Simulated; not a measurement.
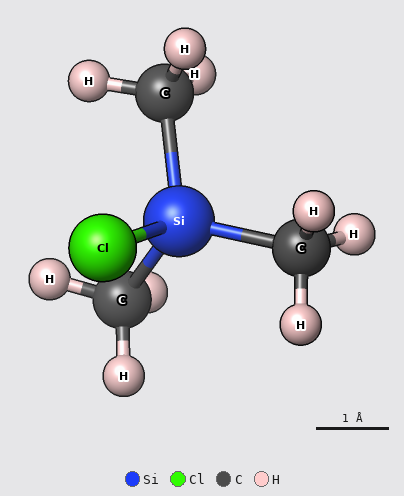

Fig. 1: The starting structure (ball-and-stick view, seen at a tilt). Bond lengths as drawn: Cl–Si 2.10 Å, C–H 1.05 to 1.13 Å and C–Si 1.84 to 1.90 Å.

**Run report: C₃H₉ClSi, molecular dynamics (part 1 of 3)**

C₃H₉ClSi, computed with RKS PBE0-D4/6-31G.

It belongs to a series of runs on one base structure; here: dynamics from the last frame of an earlier run.

The input
```yaml
crystal:
  periodic: [false, false, false]
  atoms:
    - { symbol: Si, position_ang: [-0.007638, -0.075463, -0.107406] }
    - { symbol: Cl, position_ang: [-0.045138, -0.317397, 1.982144] }
    - { symbol: C, position_ang: [1.771647, 0.054555, -0.723927] }
    - { symbol: H, position_ang: [2.311881, -0.805661, -0.372998] }
    - { symbol: H, position_ang: [1.893145, 0.287698, -1.775169] }
    - { symbol: H, position_ang: [2.21738, 0.9559, -0.284056] }
    - { symbol: C, position_ang: [-0.880604, 1.575245, -0.443954] }
    - { symbol: H, position_ang: [-1.916176, 1.636114, -0.096849] }
    - { symbol: H, position_ang: [-0.33099, 2.30496, 0.093036] }
    - { symbol: H, position_ang: [-0.897285, 1.971245, -1.502853] }
    - { symbol: C, position_ang: [-0.821718, -1.614953, -0.68634] }
    - { symbol: H, position_ang: [-1.85206, -1.578247, -0.258105] }
    - { symbol: H, position_ang: [-0.853673, -1.713644, -1.78083] }
    - { symbol: H, position_ang: [-0.35451, -2.418091, -0.188112] }
basis:
  gaussian: { orbitals: "6-31G" }
hamiltonian:
  xc: pbe0
  dispersion: d4
md:
  timestep: 0.25
  n_steps: 166
  ensemble: nvt_langevin
  temperature: 300.0
  initial_velocities: maxwell_boltzmann
  seed: 481970
  friction: 0.005
```

Run on 1 thread of Arm Neoverse V1, 24 GiB of memory available, shared host.

Command:
```bash
dft run input.yaml --threads 1 --pin off --max-ram 2048MiB --backend cpu --events-out ev --progress --plain --runs-dir out
```

The program's output
```
Engine: dft, aarch64-unknown-linux-gnu
Functional definition: PBE0
  parameter a = 0.25
  parameter kappa = 0.804
  parameter beta = 0.06672455060314922
  exchange = (1 - a)*pbe_x(kappa = kappa, mu = beta*pi^2/3) + a*exact_x
  correlation = pbe_c(beta = beta)
1014 factors; integrals over basis functions are off by at most 1.7e-4 eV
mean field evaluation 1: about -23637.2937 eV, gradient 6.0e1 eV
mean field evaluation 2: about -23636.4994 eV, gradient 6.0e1 eV
mean field evaluation 4: about -23645.8583 eV, gradient 1.2e0 eV
mean field evaluation 8: about -23645.8536 eV, gradient 1.7e-2 eV
mean field -23645.85355623 eV, -868.9690904561 hartree, gradient 3.0e-5 eV, S^2 0.000000; 0 other end points of the search recorded, 0 dependent functions left out
the calculation of the forces begins
reference -23645.85357755 eV, -868.9690912399 hartree; 29, 29 occupied and 42, 42 virtual orbitals, 1014 factors
md step     0: t =     0.00 fs  T =   278.6 K  F+E_penalty+E_count = -23646.13366391 eV  E_kin = 0.504114 eV  (22 SCF iters)
these checks for a lower state are left out or cut short: starts, cluster_reference, orbital_swaps, neighbouring_geometries, increment
1014 factors; integrals over basis functions are off by at most 1.7e-4 eV
mean field evaluation 16: about -23645.8522 eV, gradient 5.2e-2 eV
mean field -23645.85217323 eV, -868.9690396319 hartree, gradient 1.9e-5 eV, S^2 0.000000; 0 other end points of the search recorded, 0 dependent functions left out
the calculation of the forces begins
reference -23645.85219457 eV, -868.9690404163 hartree; 29, 29 occupied and 42, 42 virtual orbitals, 1014 factors
md step     1: t =     0.25 fs  T =   286.1 K  F+E_penalty+E_count = -23646.13222784 eV  E_kin = 0.517659 eV  (24 SCF iters)
[... from here on the SCF iterations and repeated set-up lines of each step are left out, up to the last step ...]
md step     2: t =     0.50 fs  T =   290.5 K  F+E_penalty+E_count = -23646.12969768 eV  E_kin = 0.525782 eV  (24 SCF iters)
md step     3: t =     0.75 fs  T =   286.6 K  F+E_penalty+E_count = -23646.12588238 eV  E_kin = 0.518658 eV  (25 SCF iters)
md step     4: t =     1.00 fs  T =   287.5 K  F+E_penalty+E_count = -23646.12085960 eV  E_kin = 0.520267 eV  (25 SCF iters)
md step     5: t =     1.25 fs  T =   282.2 K  F+E_penalty+E_count = -23646.11508274 eV  E_kin = 0.510656 eV  (25 SCF iters)
md step     6: t =     1.50 fs  T =   282.8 K  F+E_penalty+E_count = -23646.10848532 eV  E_kin = 0.511840 eV  (24 SCF iters)
md step     7: t =     1.75 fs  T =   275.3 K  F+E_penalty+E_count = -23646.10183599 eV  E_kin = 0.498158 eV  (24 SCF iters)
md step     8: t =     2.00 fs  T =   268.9 K  F+E_penalty+E_count = -23646.09527716 eV  E_kin = 0.486629 eV  (24 SCF iters)
md step     9: t =     2.25 fs  T =   249.6 K  F+E_penalty+E_count = -23646.08898805 eV  E_kin = 0.451709 eV  (24 SCF iters)
md step    10: t =     2.50 fs  T =   250.7 K  F+E_penalty+E_count = -23646.08411462 eV  E_kin = 0.453620 eV  (25 SCF iters)
md step    11: t =     2.75 fs  T =   250.0 K  F+E_penalty+E_count = -23646.08010358 eV  E_kin = 0.452397 eV  (24 SCF iters)
md step    12: t =     3.00 fs  T =   249.8 K  F+E_penalty+E_count = -23646.07693788 eV  E_kin = 0.452126 eV  (20 SCF iters)
md step    13: t =     3.25 fs  T =   250.6 K  F+E_penalty+E_count = -23646.07483674 eV  E_kin = 0.453437 eV  (21 SCF iters)
md step    14: t =     3.50 fs  T =   254.4 K  F+E_penalty+E_count = -23646.07413111 eV  E_kin = 0.460455 eV  (20 SCF iters)
md step    15: t =     3.75 fs  T =   255.8 K  F+E_penalty+E_count = -23646.07519516 eV  E_kin = 0.462892 eV  (21 SCF iters)
md step    16: t =     4.00 fs  T =   264.6 K  F+E_penalty+E_count = -23646.07806394 eV  E_kin = 0.478912 eV  (20 SCF iters)
md step    17: t =     4.25 fs  T =   268.8 K  F+E_penalty+E_count = -23646.08265071 eV  E_kin = 0.486414 eV  (20 SCF iters)
md step    18: t =     4.50 fs  T =   271.6 K  F+E_penalty+E_count = -23646.08856056 eV  E_kin = 0.491523 eV  (20 SCF iters)
md step    19: t =     4.75 fs  T =   276.8 K  F+E_penalty+E_count = -23646.09624693 eV  E_kin = 0.500903 eV  (23 SCF iters)
md step    20: t =     5.00 fs  T =   278.4 K  F+E_penalty+E_count = -23646.10539586 eV  E_kin = 0.503851 eV  (20 SCF iters)
md step    21: t =     5.25 fs  T =   290.5 K  F+E_penalty+E_count = -23646.11546447 eV  E_kin = 0.525741 eV  (26 SCF iters)
md step    22: t =     5.50 fs  T =   300.1 K  F+E_penalty+E_count = -23646.12612269 eV  E_kin = 0.543134 eV  (25 SCF iters)
md step    23: t =     5.75 fs  T =   305.8 K  F+E_penalty+E_count = -23646.13630337 eV  E_kin = 0.553334 eV  (26 SCF iters)
md step    24: t =     6.00 fs  T =   307.1 K  F+E_penalty+E_count = -23646.14541674 eV  E_kin = 0.555787 eV  (26 SCF iters)
md step    25: t =     6.25 fs  T =   310.0 K  F+E_penalty+E_count = -23646.15352146 eV  E_kin = 0.560973 eV  (26 SCF iters)
md step    26: t =     6.50 fs  T =   309.0 K  F+E_penalty+E_count = -23646.15950881 eV  E_kin = 0.559190 eV  (25 SCF iters)
md step    27: t =     6.75 fs  T =   314.6 K  F+E_penalty+E_count = -23646.16243533 eV  E_kin = 0.569343 eV  (26 SCF iters)
md step    28: t =     7.00 fs  T =   313.0 K  F+E_penalty+E_count = -23646.16306280 eV  E_kin = 0.566364 eV  (25 SCF iters)
md step    29: t =     7.25 fs  T =   310.7 K  F+E_penalty+E_count = -23646.16156787 eV  E_kin = 0.562232 eV  (25 SCF iters)
md step    30: t =     7.50 fs  T =   313.3 K  F+E_penalty+E_count = -23646.15840258 eV  E_kin = 0.566896 eV  (26 SCF iters)
md step    31: t =     7.75 fs  T =   310.9 K  F+E_penalty+E_count = -23646.15516893 eV  E_kin = 0.562659 eV  (25 SCF iters)
md step    32: t =     8.00 fs  T =   313.4 K  F+E_penalty+E_count = -23646.15269162 eV  E_kin = 0.567193 eV  (26 SCF iters)
md step    33: t =     8.25 fs  T =   323.1 K  F+E_penalty+E_count = -23646.15092253 eV  E_kin = 0.584724 eV  (26 SCF iters)
md step    34: t =     8.50 fs  T =   321.7 K  F+E_penalty+E_count = -23646.15075078 eV  E_kin = 0.582075 eV  (25 SCF iters)
md step    35: t =     8.75 fs  T =   322.1 K  F+E_penalty+E_count = -23646.15241580 eV  E_kin = 0.582953 eV  (26 SCF iters)
md step    36: t =     9.00 fs  T =   324.6 K  F+E_penalty+E_count = -23646.15475467 eV  E_kin = 0.587470 eV  (26 SCF iters)
md step    37: t =     9.25 fs  T =   323.2 K  F+E_penalty+E_count = -23646.15712202 eV  E_kin = 0.584928 eV  (26 SCF iters)
md step    38: t =     9.50 fs  T =   308.7 K  F+E_penalty+E_count = -23646.15854923 eV  E_kin = 0.558596 eV  (22 SCF iters)
md step    39: t =     9.75 fs  T =   305.1 K  F+E_penalty+E_count = -23646.15847619 eV  E_kin = 0.552157 eV  (26 SCF iters)
md step    40: t =    10.00 fs  T =   300.3 K  F+E_penalty+E_count = -23646.15717781 eV  E_kin = 0.543495 eV  (26 SCF iters)
md step    41: t =    10.25 fs  T =   298.5 K  F+E_penalty+E_count = -23646.15503183 eV  E_kin = 0.540157 eV  (26 SCF iters)
md step    42: t =    10.50 fs  T =   297.8 K  F+E_penalty+E_count = -23646.15226999 eV  E_kin = 0.538896 eV  (25 SCF iters)
md step    43: t =    10.75 fs  T =   294.6 K  F+E_penalty+E_count = -23646.14911072 eV  E_kin = 0.533045 eV  (26 SCF iters)
md step    44: t =    11.00 fs  T =   289.2 K  F+E_penalty+E_count = -23646.14565749 eV  E_kin = 0.523412 eV  (25 SCF iters)
md step    45: t =    11.25 fs  T =   283.5 K  F+E_penalty+E_count = -23646.14253224 eV  E_kin = 0.512992 eV  (25 SCF iters)
md step    46: t =    11.50 fs  T =   285.9 K  F+E_penalty+E_count = -23646.13970022 eV  E_kin = 0.517310 eV  (25 SCF iters)
md step    47: t =    11.75 fs  T =   277.2 K  F+E_penalty+E_count = -23646.13693683 eV  E_kin = 0.501631 eV  (25 SCF iters)
md step    48: t =    12.00 fs  T =   274.1 K  F+E_penalty+E_count = -23646.13465512 eV  E_kin = 0.496108 eV  (26 SCF iters)
md step    49: t =    12.25 fs  T =   274.7 K  F+E_penalty+E_count = -23646.13281509 eV  E_kin = 0.497177 eV  (26 SCF iters)
md step    50: t =    12.50 fs  T =   267.3 K  F+E_penalty+E_count = -23646.13099792 eV  E_kin = 0.483669 eV  (26 SCF iters)
md step    51: t =    12.75 fs  T =   258.1 K  F+E_penalty+E_count = -23646.12859327 eV  E_kin = 0.467017 eV  (26 SCF iters)
md step    52: t =    13.00 fs  T =   249.8 K  F+E_penalty+E_count = -23646.12536965 eV  E_kin = 0.451999 eV  (26 SCF iters)
md step    53: t =    13.25 fs  T =   246.8 K  F+E_penalty+E_count = -23646.12141344 eV  E_kin = 0.446631 eV  (26 SCF iters)
md step    54: t =    13.50 fs  T =   250.2 K  F+E_penalty+E_count = -23646.11697986 eV  E_kin = 0.452692 eV  (26 SCF iters)
md step    55: t =    13.75 fs  T =   241.2 K  F+E_penalty+E_count = -23646.11292106 eV  E_kin = 0.436484 eV  (26 SCF iters)
md step    56: t =    14.00 fs  T =   236.3 K  F+E_penalty+E_count = -23646.10968241 eV  E_kin = 0.427584 eV  (23 SCF iters)
md step    57: t =    14.25 fs  T =   236.8 K  F+E_penalty+E_count = -23646.10705870 eV  E_kin = 0.428609 eV  (20 SCF iters)
md step    58: t =    14.50 fs  T =   237.5 K  F+E_penalty+E_count = -23646.10531483 eV  E_kin = 0.429817 eV  (20 SCF iters)
md step    59: t =    14.75 fs  T =   237.5 K  F+E_penalty+E_count = -23646.10514552 eV  E_kin = 0.429834 eV  (21 SCF iters)
md step    60: t =    15.00 fs  T =   238.7 K  F+E_penalty+E_count = -23646.10711118 eV  E_kin = 0.431995 eV  (21 SCF iters)
md step    61: t =    15.25 fs  T =   244.5 K  F+E_penalty+E_count = -23646.11113870 eV  E_kin = 0.442508 eV  (21 SCF iters)
md step    62: t =    15.50 fs  T =   247.6 K  F+E_penalty+E_count = -23646.11707171 eV  E_kin = 0.448078 eV  (20 SCF iters)
md step    63: t =    15.75 fs  T =   253.0 K  F+E_penalty+E_count = -23646.12452173 eV  E_kin = 0.457771 eV  (21 SCF iters)
md step    64: t =    16.00 fs  T =   265.2 K  F+E_penalty+E_count = -23646.13318112 eV  E_kin = 0.479835 eV  (26 SCF iters)
md step    65: t =    16.25 fs  T =   273.1 K  F+E_penalty+E_count = -23646.14334072 eV  E_kin = 0.494281 eV  (26 SCF iters)
md step    66: t =    16.50 fs  T =   282.3 K  F+E_penalty+E_count = -23646.15499370 eV  E_kin = 0.510863 eV  (25 SCF iters)
md step    67: t =    16.75 fs  T =   293.3 K  F+E_penalty+E_count = -23646.16725731 eV  E_kin = 0.530855 eV  (26 SCF iters)
md step    68: t =    17.00 fs  T =   301.4 K  F+E_penalty+E_count = -23646.17986859 eV  E_kin = 0.545503 eV  (26 SCF iters)
md step    69: t =    17.25 fs  T =   302.5 K  F+E_penalty+E_count = -23646.19217801 eV  E_kin = 0.547419 eV  (25 SCF iters)
md step    70: t =    17.50 fs  T =   307.1 K  F+E_penalty+E_count = -23646.20345400 eV  E_kin = 0.555789 eV  (26 SCF iters)
md step    71: t =    17.75 fs  T =   317.7 K  F+E_penalty+E_count = -23646.21337172 eV  E_kin = 0.574969 eV  (26 SCF iters)
md step    72: t =    18.00 fs  T =   324.6 K  F+E_penalty+E_count = -23646.22208430 eV  E_kin = 0.587341 eV  (25 SCF iters)
md step    73: t =    18.25 fs  T =   325.4 K  F+E_penalty+E_count = -23646.22974665 eV  E_kin = 0.588810 eV  (25 SCF iters)
md step    74: t =    18.50 fs  T =   336.3 K  F+E_penalty+E_count = -23646.23609450 eV  E_kin = 0.608521 eV  (26 SCF iters)
md step    75: t =    18.75 fs  T =   331.6 K  F+E_penalty+E_count = -23646.24109662 eV  E_kin = 0.600134 eV  (25 SCF iters)
md step    76: t =    19.00 fs  T =   327.4 K  F+E_penalty+E_count = -23646.24506409 eV  E_kin = 0.592512 eV  (23 SCF iters)
md step    77: t =    19.25 fs  T =   328.8 K  F+E_penalty+E_count = -23646.24803512 eV  E_kin = 0.595049 eV  (25 SCF iters)
md step    78: t =    19.50 fs  T =   336.2 K  F+E_penalty+E_count = -23646.25013410 eV  E_kin = 0.608486 eV  (26 SCF iters)
md step    79: t =    19.75 fs  T =   335.9 K  F+E_penalty+E_count = -23646.25165220 eV  E_kin = 0.607849 eV  (25 SCF iters)
md step    80: t =    20.00 fs  T =   336.1 K  F+E_penalty+E_count = -23646.25212681 eV  E_kin = 0.608155 eV  (26 SCF iters)
md step    81: t =    20.25 fs  T =   342.1 K  F+E_penalty+E_count = -23646.25088599 eV  E_kin = 0.619116 eV  (26 SCF iters)
md step    82: t =    20.50 fs  T =   340.5 K  F+E_penalty+E_count = -23646.24786165 eV  E_kin = 0.616185 eV  (26 SCF iters)
md step    83: t =    20.75 fs  T =   336.9 K  F+E_penalty+E_count = -23646.24297552 eV  E_kin = 0.609611 eV  (26 SCF iters)
md step    84: t =    21.00 fs  T =   334.3 K  F+E_penalty+E_count = -23646.23626178 eV  E_kin = 0.604947 eV  (26 SCF iters)
md step    85: t =    21.25 fs  T =   331.3 K  F+E_penalty+E_count = -23646.22785672 eV  E_kin = 0.599533 eV  (26 SCF iters)
md step    86: t =    21.50 fs  T =   317.0 K  F+E_penalty+E_count = -23646.21738672 eV  E_kin = 0.573600 eV  (25 SCF iters)
md step    87: t =    21.75 fs  T =   309.1 K  F+E_penalty+E_count = -23646.20593108 eV  E_kin = 0.559363 eV  (25 SCF iters)
md step    88: t =    22.00 fs  T =   295.5 K  F+E_penalty+E_count = -23646.19428922 eV  E_kin = 0.534789 eV  (26 SCF iters)
md step    89: t =    22.25 fs  T =   286.6 K  F+E_penalty+E_count = -23646.18220942 eV  E_kin = 0.518625 eV  (26 SCF iters)
md step    90: t =    22.50 fs  T =   275.3 K  F+E_penalty+E_count = -23646.17031461 eV  E_kin = 0.498284 eV  (26 SCF iters)
md step    91: t =    22.75 fs  T =   269.7 K  F+E_penalty+E_count = -23646.15833025 eV  E_kin = 0.488113 eV  (26 SCF iters)
md step    92: t =    23.00 fs  T =   257.7 K  F+E_penalty+E_count = -23646.14535035 eV  E_kin = 0.466407 eV  (26 SCF iters)
md step    93: t =    23.25 fs  T =   255.3 K  F+E_penalty+E_count = -23646.13185568 eV  E_kin = 0.462011 eV  (25 SCF iters)
md step    94: t =    23.50 fs  T =   247.0 K  F+E_penalty+E_count = -23646.11798011 eV  E_kin = 0.447032 eV  (22 SCF iters)
md step    95: t =    23.75 fs  T =   239.2 K  F+E_penalty+E_count = -23646.10382275 eV  E_kin = 0.432813 eV  (26 SCF iters)
md step    96: t =    24.00 fs  T =   228.1 K  F+E_penalty+E_count = -23646.08937997 eV  E_kin = 0.412830 eV  (26 SCF iters)
md step    97: t =    24.25 fs  T =   214.8 K  F+E_penalty+E_count = -23646.07400277 eV  E_kin = 0.388674 eV  (25 SCF iters)
md step    98: t =    24.50 fs  T =   205.4 K  F+E_penalty+E_count = -23646.05844263 eV  E_kin = 0.371630 eV  (25 SCF iters)
md step    99: t =    24.75 fs  T =   193.4 K  F+E_penalty+E_count = -23646.04398494 eV  E_kin = 0.349912 eV  (20 SCF iters)
md step   100: t =    25.00 fs  T =   182.6 K  F+E_penalty+E_count = -23646.03061277 eV  E_kin = 0.330476 eV  (21 SCF iters)
md step   101: t =    25.25 fs  T =   177.3 K  F+E_penalty+E_count = -23646.01812946 eV  E_kin = 0.320814 eV  (21 SCF iters)
md step   102: t =    25.50 fs  T =   173.5 K  F+E_penalty+E_count = -23646.00773550 eV  E_kin = 0.313925 eV  (20 SCF iters)
md step   103: t =    25.75 fs  T =   168.5 K  F+E_penalty+E_count = -23645.99960304 eV  E_kin = 0.304864 eV  (21 SCF iters)
md step   104: t =    26.00 fs  T =   166.3 K  F+E_penalty+E_count = -23645.99344682 eV  E_kin = 0.300977 eV  (20 SCF iters)
md step   105: t =    26.25 fs  T =   163.8 K  F+E_penalty+E_count = -23645.98988269 eV  E_kin = 0.296338 eV  (21 SCF iters)
md step   106: t =    26.50 fs  T =   162.1 K  F+E_penalty+E_count = -23645.98834444 eV  E_kin = 0.293297 eV  (20 SCF iters)
md step   107: t =    26.75 fs  T =   163.0 K  F+E_penalty+E_count = -23645.98803635 eV  E_kin = 0.294968 eV  (21 SCF iters)
md step   108: t =    27.00 fs  T =   159.8 K  F+E_penalty+E_count = -23645.98900842 eV  E_kin = 0.289097 eV  (21 SCF iters)
md step   109: t =    27.25 fs  T =   164.5 K  F+E_penalty+E_count = -23645.99139848 eV  E_kin = 0.297604 eV  (20 SCF iters)
md step   110: t =    27.50 fs  T =   163.2 K  F+E_penalty+E_count = -23645.99492378 eV  E_kin = 0.295299 eV  (21 SCF iters)
md step   111: t =    27.75 fs  T =   163.1 K  F+E_penalty+E_count = -23645.99925896 eV  E_kin = 0.295235 eV  (21 SCF iters)
md step   112: t =    28.00 fs  T =   169.6 K  F+E_penalty+E_count = -23646.00440075 eV  E_kin = 0.306930 eV  (22 SCF iters)
md step   113: t =    28.25 fs  T =   177.2 K  F+E_penalty+E_count = -23646.01067469 eV  E_kin = 0.320612 eV  (27 SCF iters)
md step   114: t =    28.50 fs  T =   183.3 K  F+E_penalty+E_count = -23646.01737346 eV  E_kin = 0.331754 eV  (23 SCF iters)
md step   115: t =    28.75 fs  T =   195.6 K  F+E_penalty+E_count = -23646.02460489 eV  E_kin = 0.353940 eV  (26 SCF iters)
md step   116: t =    29.00 fs  T =   200.2 K  F+E_penalty+E_count = -23646.03211703 eV  E_kin = 0.362272 eV  (26 SCF iters)
md step   117: t =    29.25 fs  T =   204.8 K  F+E_penalty+E_count = -23646.03983806 eV  E_kin = 0.370546 eV  (26 SCF iters)
md step   118: t =    29.50 fs  T =   213.5 K  F+E_penalty+E_count = -23646.04887749 eV  E_kin = 0.386293 eV  (26 SCF iters)
md step   119: t =    29.75 fs  T =   211.9 K  F+E_penalty+E_count = -23646.05895338 eV  E_kin = 0.383551 eV  (26 SCF iters)
md step   120: t =    30.00 fs  T =   220.5 K  F+E_penalty+E_count = -23646.07017480 eV  E_kin = 0.399050 eV  (26 SCF iters)
md step   121: t =    30.25 fs  T =   228.0 K  F+E_penalty+E_count = -23646.08264428 eV  E_kin = 0.412509 eV  (25 SCF iters)
md step   122: t =    30.50 fs  T =   233.8 K  F+E_penalty+E_count = -23646.09558808 eV  E_kin = 0.423083 eV  (26 SCF iters)
md step   123: t =    30.75 fs  T =   234.3 K  F+E_penalty+E_count = -23646.10885267 eV  E_kin = 0.423961 eV  (26 SCF iters)
md step   124: t =    31.00 fs  T =   242.6 K  F+E_penalty+E_count = -23646.12187370 eV  E_kin = 0.438969 eV  (26 SCF iters)
md step   125: t =    31.25 fs  T =   252.8 K  F+E_penalty+E_count = -23646.13410942 eV  E_kin = 0.457396 eV  (26 SCF iters)
md step   126: t =    31.50 fs  T =   258.0 K  F+E_penalty+E_count = -23646.14602544 eV  E_kin = 0.466820 eV  (26 SCF iters)
md step   127: t =    31.75 fs  T =   262.0 K  F+E_penalty+E_count = -23646.15676038 eV  E_kin = 0.474133 eV  (25 SCF iters)
md step   128: t =    32.00 fs  T =   269.1 K  F+E_penalty+E_count = -23646.16552285 eV  E_kin = 0.486935 eV  (26 SCF iters)
md step   129: t =    32.25 fs  T =   267.8 K  F+E_penalty+E_count = -23646.17262735 eV  E_kin = 0.484570 eV  (25 SCF iters)
md step   130: t =    32.50 fs  T =   263.4 K  F+E_penalty+E_count = -23646.17799075 eV  E_kin = 0.476635 eV  (26 SCF iters)
md step   131: t =    32.75 fs  T =   261.0 K  F+E_penalty+E_count = -23646.18186768 eV  E_kin = 0.472317 eV  (26 SCF iters)
md step   132: t =    33.00 fs  T =   259.4 K  F+E_penalty+E_count = -23646.18506339 eV  E_kin = 0.469416 eV  (22 SCF iters)
md step   133: t =    33.25 fs  T =   258.8 K  F+E_penalty+E_count = -23646.18743419 eV  E_kin = 0.468256 eV  (26 SCF iters)
md step   134: t =    33.50 fs  T =   254.5 K  F+E_penalty+E_count = -23646.18880252 eV  E_kin = 0.460616 eV  (25 SCF iters)
md step   135: t =    33.75 fs  T =   257.9 K  F+E_penalty+E_count = -23646.18976446 eV  E_kin = 0.466739 eV  (26 SCF iters)
md step   136: t =    34.00 fs  T =   257.8 K  F+E_penalty+E_count = -23646.18987413 eV  E_kin = 0.466495 eV  (26 SCF iters)
md step   137: t =    34.25 fs  T =   259.5 K  F+E_penalty+E_count = -23646.18790781 eV  E_kin = 0.469641 eV  (25 SCF iters)
md step   138: t =    34.50 fs  T =   252.7 K  F+E_penalty+E_count = -23646.18332368 eV  E_kin = 0.457241 eV  (26 SCF iters)
md step   139: t =    34.75 fs  T =   238.6 K  F+E_penalty+E_count = -23646.17736360 eV  E_kin = 0.431740 eV  (25 SCF iters)
md step   140: t =    35.00 fs  T =   230.3 K  F+E_penalty+E_count = -23646.17145872 eV  E_kin = 0.416782 eV  (20 SCF iters)
md step   141: t =    35.25 fs  T =   230.0 K  F+E_penalty+E_count = -23646.16569223 eV  E_kin = 0.416238 eV  (21 SCF iters)
md step   142: t =    35.50 fs  T =   221.8 K  F+E_penalty+E_count = -23646.16082584 eV  E_kin = 0.401372 eV  (20 SCF iters)
md step   143: t =    35.75 fs  T =   223.2 K  F+E_penalty+E_count = -23646.15761444 eV  E_kin = 0.403999 eV  (21 SCF iters)
md step   144: t =    36.00 fs  T =   225.5 K  F+E_penalty+E_count = -23646.15548037 eV  E_kin = 0.407990 eV  (20 SCF iters)
md step   145: t =    36.25 fs  T =   221.0 K  F+E_penalty+E_count = -23646.15453419 eV  E_kin = 0.399896 eV  (21 SCF iters)
md step   146: t =    36.50 fs  T =   212.3 K  F+E_penalty+E_count = -23646.15566963 eV  E_kin = 0.384234 eV  (20 SCF iters)
md step   147: t =    36.75 fs  T =   214.1 K  F+E_penalty+E_count = -23646.15944314 eV  E_kin = 0.387379 eV  (21 SCF iters)
```

Time and hardware: the PBE0-D4/6-31G dynamics run behind this (14 atoms in its input) took 15 min of wall time on one thread of Arm Neoverse V1. The machine was shared, and the program was a development build.
